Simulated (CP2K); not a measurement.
# A workflow on CH3F (fluoromethane)

We compute energy and gradient (HF/def2-SVP), then energy and forces, then energy and gradient, then energy and forces, then energy and gradient of CH3F (fluoromethane). The setting varied is the starting guess. 

The results are computed with CP2K 2026.2.

## 1. The system as given

CH3F: 5 atoms, total charge 0, spin state singlet. SMILES: `CF`. The coordinates come from a PBE0-D4/def2-TZVP relaxation.

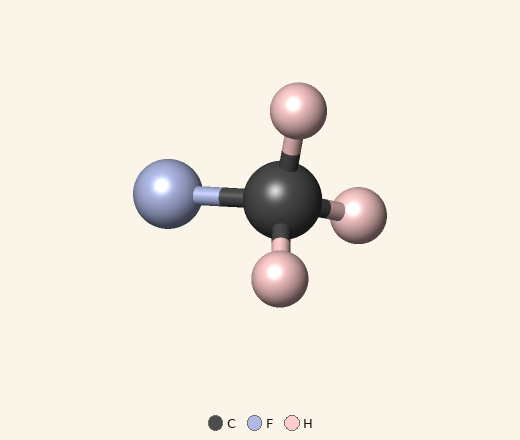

Viewed from a chosen angle; carbon dark grey, fluorine light blue, hydrogen pink.

## 2. Energy and gradient at HF/def2-SVP (run 1)

File calc.inp:

```
&GLOBAL
   PROJECT calc
   RUN_TYPE ENERGY_FORCE
   PRINT_LEVEL MEDIUM
&END
&FORCE_EVAL
   METHOD QUICKSTEP
   &DFT
      BASIS_SET_FILE_NAME ./def2_svp.basis
      POTENTIAL_FILE_NAME POTENTIAL
      &QS
         METHOD GAPW
         EPS_DEFAULT 1.0E-10
      &END
      # real-space grids
      &MGRID
         CUTOFF 280
         REL_CUTOFF 50
         NGRIDS 4
      &END
      &POISSON
         PERIODIC NONE
         POISSON_SOLVER MULTIPOLE
      &END
      # self-consistent field
      &SCF
         SCF_GUESS ATOMIC
         EPS_SCF 1.0E-06
         MAX_SCF 50
         &OT
            MINIMIZER CG
            PRECONDITIONER FULL_ALL
         &END
         &OUTER_SCF
            EPS_SCF 1.0E-06
            MAX_SCF 5
         &END
      &END
      # exchange and correlation
      &XC
         &XC_FUNCTIONAL NONE
         &END
         # exact exchange
         &HF
            FRACTION 1
            &SCREENING
               EPS_SCHWARZ 1.0E-09
            &END
            &MEMORY
               MAX_MEMORY 1050
            &END
         &END
      &END
      # extra output
      &PRINT
         &MOMENTS
            PERIODIC F
            REFERENCE COM
            MAX_MOMENT 1
         &END
         &MO_CUBES
            NLUMO 1
            NHOMO -1
            WRITE_CUBE F
         &END
         &HIRSHFELD OFF
         &END
      &END
   &END
   &SUBSYS
      # vacuum box
      &CELL
         ABC 9 8.5 8.8
         PERIODIC NONE
      &END
      &COORD
         SCALED T
         C    0.48462222   0.49884118   0.48846023
         F    0.61182222   0.41138235   0.46841477
         H    0.38817778   0.42121765   0.48098295
         H    0.47861111   0.58861765   0.39984659
         H    0.48805556   0.55479412   0.60015341
      &END
      &KIND C
         BASIS_SET def2-SVP
         POTENTIAL ALL
      &END
      &KIND F
         BASIS_SET def2-SVP
         POTENTIAL ALL
      &END
      &KIND H
         BASIS_SET def2-SVP
         POTENTIAL ALL
      &END
   &END
   # extra output
   &PRINT
      &FORCES ON
      &END
   &END
&END
```

Launch:

```console
$ OMP_NUM_THREADS=1 cp2k.psmp calc.inp > calc.out
```

Log, shortened:

```text
CP2K| version string:                                       CP2K version 2026.2
[...]
 GLOBAL| Method name                                                        CP2K
[...]
 GLOBAL| Run type                                                   ENERGY_FORCE
[...]
 DFT| Spin restricted Kohn-Sham (RKS) calculation                            RKS
 DFT| Multiplicity                                                             1
[...]
 DFT| Charge                                                                   0
[...]
 QS| Method:                                                                GAPW
[...]
 QS| Density cutoff [a.u.]:                                                140.0
[...]
 QS| Relative density cutoff [a.u.]:                                        25.0
[...]
                             - Atoms:                                          5
[...]
                             - Spherical basis functions:                     43
[...]
 Number of electrons:                                                         18
[...]
     1 OT CG       0.15E+00    1.2     0.31894349      -134.3549522630 -1.34E+02
[...]
    14 OT CG       0.29E+00    0.3     0.00000060      -138.9292927427 -1.09E-10
  *** SCF run converged in    14 steps ***
[...]
  Overlap energy of the core charge distribution:               0.00000248322070
  Self energy of the core charge distribution:               -137.90755818045756
  Core Hamiltonian energy:                                    -10.44421887043401
  Hartree energy:                                              33.27796086670755
  Exchange-correlation energy:                                  0.00000000000000
  Hartree-Fock Exchange energy:                               -16.31914738338692
[...]
                     Mulliken Population Analysis
 #  Atom  Element  Kind  Atomic population                           Net charge
       1     C        1          5.685416                              0.314584
       2     F        2          9.399780                             -0.399780
       3     H        3          0.971304                              0.028696
       4     H        3          0.971753                              0.028247
       5     H        3          0.971748                              0.028252
 # Total charge                             18.000000                  0.000000
[...]
  Dipole moment [Debye]
    X= -0.1781583E+01 Y=  0.1157205E+01 Z=  0.2750313E+00  Total=      2.1421496
[...]
 HOMO - LUMO gap [eV] :   19.409285
[...]
 ENERGY| Total FORCE_EVAL ( QS ) energy [hartree]           -138.929292742727938
 FORCES| Atomic forces [hartree/bohr]
 FORCES|   Atom     x               y               z               |f|
 FORCES|      1  1.02995876E-02 -6.68346096E-03 -1.61725691E-03   1.23840896E-02
 FORCES|      2 -1.31794178E-02  8.57441343E-03  2.09147960E-03   1.58616489E-02
 FORCES|      3  2.32263646E-03  1.47782110E-03  1.35868568E-04   2.75627567E-03
 FORCES|      4  3.85712261E-04 -2.05160730E-03  1.95833522E-03   2.86233179E-03
 FORCES|      5  1.59455570E-04 -1.32093997E-03 -2.50852956E-03   2.83954733E-03
 FORCES| Sum    -1.20259173E-05 -3.77370481E-06  5.98969198E-05
 FORCES| Total atomic force                                       6.12086965E-05
[...]
```

Run time: 11 s. Hardware: 1 thread of AMD EPYC 7B13 (Zen 3), shared host; peak memory 0.45 GiB.

## 3. Energy and forces at HF/def2-SVP (run 2)

File job.inp:

```
&GLOBAL
 PROJECT job
 RUN_TYPE ENERGY_FORCE
 PRINT_LEVEL MEDIUM
&END GLOBAL

&FORCE_EVAL
 METHOD QS
 &DFT
  BASIS_SET_FILE_NAME ./def2_svp.basis
  POTENTIAL_FILE_NAME POTENTIAL
  CHARGE 0
  MULTIPLICITY 1
  # Quickstep
  &QS
   METHOD GAPW
   EPS_DEFAULT 1.0E-10
  &END QS
  &MGRID
   CUTOFF 280
   REL_CUTOFF 50
   NGRIDS 4
  &END MGRID
  # cluster boundary conditions
  &POISSON
   PERIODIC NONE
   POISSON_SOLVER MULTIPOLE
  &END POISSON
  &SCF
   SCF_GUESS CORE
   EPS_SCF 1.0E-06
   MAX_SCF 50
   &OT ON
    MINIMIZER CG
    PRECONDITIONER FULL_ALL
   &END OT
   &OUTER_SCF
    EPS_SCF 1.0E-06
    MAX_SCF 5
   &END OUTER_SCF
  &END SCF
  # exchange and correlation
  &XC
   &XC_FUNCTIONAL NONE
   &END XC_FUNCTIONAL
   &HF
    FRACTION 1
    &SCREENING
     EPS_SCHWARZ 1.0E-09
     SCREEN_ON_INITIAL_P F
    &END SCREENING
    &INTERACTION_POTENTIAL
     POTENTIAL_TYPE COULOMB
    &END INTERACTION_POTENTIAL
    &MEMORY
     MAX_MEMORY 1050
    &END MEMORY
   &END HF
  &END XC
  &PRINT
   &MOMENTS
    PERIODIC F
    REFERENCE COM
    MAX_MOMENT 1
   &END MOMENTS
   &MO_CUBES
    NLUMO 1
    NHOMO -1
    WRITE_CUBE F
   &END MO_CUBES
   &HIRSHFELD OFF
   &END HIRSHFELD
  &END PRINT
 &END DFT
 &SUBSYS
  &CELL
   ABC [angstrom] 9 8.5 8.8
   PERIODIC NONE
  &END CELL
  &COORD
   SCALED T
   C    0.48462222   0.49884118   0.48846023
   F    0.61182222   0.41138235   0.46841477
   H    0.38817778   0.42121765   0.48098295
   H    0.47861111   0.58861765   0.39984659
   H    0.48805556   0.55479412   0.60015341
  &END COORD
  &KIND C
   BASIS_SET def2-SVP
   POTENTIAL ALL
  &END KIND
  &KIND F
   BASIS_SET def2-SVP
   POTENTIAL ALL
  &END KIND
  &KIND H
   BASIS_SET def2-SVP
   POTENTIAL ALL
  &END KIND
 &END SUBSYS
 # extra output
 &PRINT
  &FORCES ON
  &END FORCES
 &END PRINT
&END FORCE_EVAL
```

Launch:

```console
$ OMP_NUM_THREADS=1 cp2k.psmp -i job.inp -o job.out
```

Log, shortened:

```text
CP2K| version string:                                       CP2K version 2026.2
[...]
 GLOBAL| Method name                                                        CP2K
[...]
 GLOBAL| Run type                                                   ENERGY_FORCE
[...]
 DFT| Spin restricted Kohn-Sham (RKS) calculation                            RKS
 DFT| Multiplicity                                                             1
[...]
 DFT| Charge                                                                   0
[...]
 QS| Method:                                                                GAPW
[...]
 QS| Density cutoff [a.u.]:                                                140.0
[...]
 QS| Relative density cutoff [a.u.]:                                        25.0
[...]
                             - Atoms:                                          5
[...]
                             - Spherical basis functions:                     43
[...]
 Number of electrons:                                                         18
[...]
     1 OT CG       0.15E+00    1.3     0.62844773      -116.1398268500 -1.16E+02
[...]
     2 OT CG       0.32E+00    0.3     0.00000047      -138.9292927425 -7.57E-10
  *** SCF run converged in     2 steps ***
[...]
  Overlap energy of the core charge distribution:               0.00000248322070
  Self energy of the core charge distribution:               -137.90755818045756
  Core Hamiltonian energy:                                    -10.44422176461415
  Hartree energy:                                              33.27796465826420
  Exchange-correlation energy:                                  0.00000000000000
  Hartree-Fock Exchange energy:                               -16.31914679267746
[...]
                     Mulliken Population Analysis
 #  Atom  Element  Kind  Atomic population                           Net charge
       1     C        1          5.685417                              0.314583
       2     F        2          9.399779                             -0.399779
       3     H        3          0.971304                              0.028696
       4     H        3          0.971751                              0.028249
       5     H        3          0.971749                              0.028251
 # Total charge                             18.000000                  0.000000
[...]
 HOMO - LUMO gap [eV] :   19.409290
[...]
 ENERGY| Total FORCE_EVAL ( QS ) energy [hartree]           -138.929292742563717
[...]
```

Run time: 26 s. Hardware: 1 thread of AMD EPYC 7B13 (Zen 3), shared host; peak memory 0.45 GiB.

Runs 3 to 4 aren't shown in full; the table further down has their settings and results.

(Continued in part 2 of 2.)
